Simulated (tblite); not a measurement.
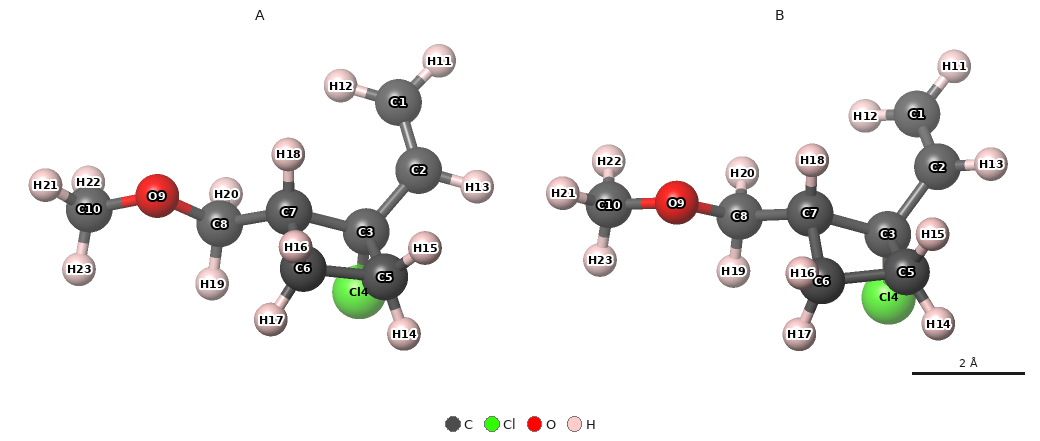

Two geometries of C8H13ClO, drawn at one scale. One is the start of a relaxation, the other its converged end. A ball-and-stick model, seen from a free direction.

The calculation used GFN2-xTB geometry optimisation, gas phase in tblite. 

Which of the two is the end point?

Answer. Structure A is the relaxed one. The largest move after the best rigid fit is that of H12, 1.06 Å. Largest moves by element: H 1.06 Å, C 0.44 Å, O 0.22 Å, Cl 0.20 Å. Near-neighbour distances that change, for instance: C2–C3 1.524 → 1.489 Å, C3–C7 1.576 → 1.542 Å, C3–C5 1.564 → 1.537 Å, C8–O9 1.430 → 1.410 Å. Among the angles between lasting bonds that change: C2–C3–C7 113.3° → 119.7°, Cl4–C3–C7 118.5° → 112.7°, C2–C3–C5 111.7° → 117.4°. Among other motions, torsion angles change about C2–C3 by about 30°. After 121 geometry steps the energy has fallen by 34.1 kJ/mol. Cost: 0.97 s on 1 thread of Arm Neoverse V2, with other jobs on the host.
